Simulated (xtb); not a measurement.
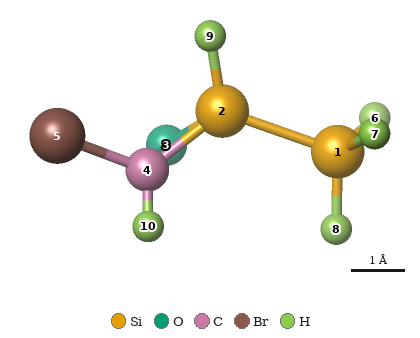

Fig. 1: The input geometry (ball-and-stick view, seen on its broad side; atoms are numbered from 1 in the order of the input).

## CH5BrOSi2: single-point calculation

CH5BrOSi2, SMILES [SiH3][SiH]1OC1Br, computed with PTB, in an applied electric field (xtb 6.7.1 later snapshot).

The geometry comes from this level: PBE0-D4/def2-TZVP.

## Input (struc.xyz)
```
10

Si    -1.128500    -0.253600     1.518200
Si     0.300000     0.645900    -0.089400
O      1.709500    -0.240900    -0.388800
C      0.873300    -0.297500    -1.532000
Br     1.579500     0.599200    -3.093900
H     -0.583300    -0.003600     2.878000
H     -2.460400     0.394800     1.397000
H     -1.247300    -1.713300     1.277100
H      0.466900     2.116800    -0.139100
H      0.573600    -1.299000    -1.824200
```

Launch command:
```bash
xtb --ptb -c 0 --sp --efield 0.0,0.05,0.0 -- struc.xyz | tee run.log
```

## Output
```
* xtb version 6.7.1
   ID    Z sym.   atoms
    1   14 Si     1, 2
    2    8 O      3
    3    6 C      4
    4   35 Br     5
    5    1 H      6-10

           -------------------------------------------------
          |                Calculation Setup                |
           -------------------------------------------------

          program call               : xtb --ptb -c 0 --sp --efield 0.0,0.05,0.0 -- struc.xyz
          coordinate file            : struc.xyz
          omp threads                :                     1

   --------------------------------------
   --- external electric field / a.u. ---
   x =   0.0000 y =   0.0500 z =   0.0000
   --------------------------------------

           -------------------------------------------------
          |                      P T B                      |
           -------------------------------------------------

                              @@@ @

          ...................................................
          :                      SETUP                      :
          :.................................................:
          :  # atomic orbitals                  90          :
          :  # shells                           40          :
          :  # electrons                        30          :
          :  # open shells                       0          :
          :  max. iterations                     2          :
          :  Hamiltonian                       PTB          :
          :  PC potential                    false          :
          :  electronic temp.          300.0000000     K    :
          :  -> integral cutoff          0.2500000E+02      :
          :  verbosity level                     2          :
          ...................................................

          --- Calculation progress: ---
              1st iteration...
              2nd iteration...
          --- Two-step SCF done. ---

           -------------------------------------------------
          |                Property Printout                |
           -------------------------------------------------

    * Orbital Energies and Occupations

         #    Occupation            Energy/Eh            Energy/eV
      -------------------------------------------------------------
         1        2.0000           -1.2453021             -33.8864
       ...           ...                  ...                  ...
         3        2.0000           -0.8249165             -22.4471
         4        2.0000           -0.7596523             -20.6712
         5        2.0000           -0.6920745             -18.8323
         6        2.0000           -0.5917200             -16.1015
         7        2.0000           -0.5379606             -14.6387
         8        2.0000           -0.5036043             -13.7038
         9        2.0000           -0.4627621             -12.5924
        10        2.0000           -0.4418612             -12.0237
        11        2.0000           -0.4325830             -11.7712
        12        2.0000           -0.3985944             -10.8463
        13        2.0000           -0.3644161              -9.9163
        14        2.0000           -0.3365879              -9.1590
        15        2.0000           -0.3269105              -8.8957 (HOMO)
        16                          0.0860966               2.3428 (LUMO)
        17                          0.1241201               3.3775
        18                          0.1540624               4.1923
        19                          0.1821759               4.9573
        20                          0.1868224               5.0837
        21                          0.1972035               5.3662
        22                          0.2293601               6.2412
        23                          0.2533627               6.8943
        24                          0.2891834               7.8691
        25                          0.3083948               8.3919
        26                          0.3228496               8.7852
       ...                                ...                  ...
        90                        207.5234622            5647.0008
      -------------------------------------------------------------
                  HL-Gap            0.4130071 Eh           11.2385 eV
             Fermi-level            0.0000000 Eh            0.0000 eV

    * Atomic partial charges (q)     Shell populations (p)
    ------------------------------------------------------------------------------------
      #  sym   q                     1          2          3          4          5
    ------------------------------------------------------------------------------------
      1  Si    0.25991               0.70635    0.20707    2.01119    0.58312    0.23236
      2  Si    0.63759               0.67601    0.19319    1.65922    0.42338    0.41061
      3  O    -0.36013               1.16032    0.41477    3.43059    1.27956    0.07489
      4  C    -0.39560               0.57902    0.30037    2.12855    0.93957    0.44809
      5  Br    0.16434               1.38322    0.40727    3.87522    1.03660    0.13335
      6  H    -0.05728               0.74894    0.23316    0.07518
      7  H    -0.03875               0.73502    0.22929    0.07444
      8  H    -0.16644               0.82321    0.25722    0.08600
      9  H     0.02319               0.67544    0.22627    0.07510
     10  H    -0.06683               0.72177    0.16250    0.18256
    ------------------------------------------------------------------------------------
      total:   0.00000

Wiberg/Mayer (AO) data.
largest (>0.10) Wiberg bond orders for each atom

 ---------------------------------------------------------------------------
     #   Z sym  total        # sym  WBO       # sym  WBO       # sym  WBO
 ---------------------------------------------------------------------------
     1  14      3.779 --     8      0.994     6      0.987     7      0.987
                             2      0.794
     2  14      3.522 --     4      0.932     9      0.924     3      0.883
                             1      0.794
     3   8      1.952 --     4      0.928     2      0.883
     4   6      4.124 --     5      1.158    10      1.064     2      0.932
                             3      0.928
     5  35      1.250 --     4      1.158
     6   1      1.055 --     1      0.987
     7   1      1.053 --     1      0.987
     8   1      1.080 --     1      0.994
     9   1      1.046 --     2      0.924
    10   1      1.157 --     4      1.064
 ---------------------------------------------------------------------------

Topologies differ in total number of bonds
Writing topology from bond orders to xtbtopo.mol

 --------------------------------------
    Molecular dipole moment (a.u.)
    X        Y        Z
 --------------------------------------
   -0.9844   3.2268   0.6153
 --------------------------------------
    Total dipole moment (a.u. / Debye):
    3.4293   8.7165

 --------------------------------------
    Molecular quadrupole tensor: (a.u.)
         X         Y         Z
    X   -5.4021
    Y    6.4212    4.4718
    Z    3.1948   -4.3026    0.9303

------------------------------------------------------------------------
------------------------------------------------------------------------
 total:
 *  cpu-time:     0 d,  0 h,  0 min,  0.016 sec
 * ratio c/w:     1.000 speedup
 SCF:
 *  cpu-time:     0 d,  0 h,  0 min,  0.014 sec
 * ratio c/w:     1.000 speedup
```

## Standard error
```
normal termination of xtb
```

## Results in brief

```tsv
quantity	value
outcome	converged
electrons treated	30
HOMO	−8.90 eV
LUMO	2.34 eV
dipole moment	8.72 D
hardware	1 thread of Arm Neoverse V1, 24 GiB of memory available, shared host
peak memory	0.073 GiB
```
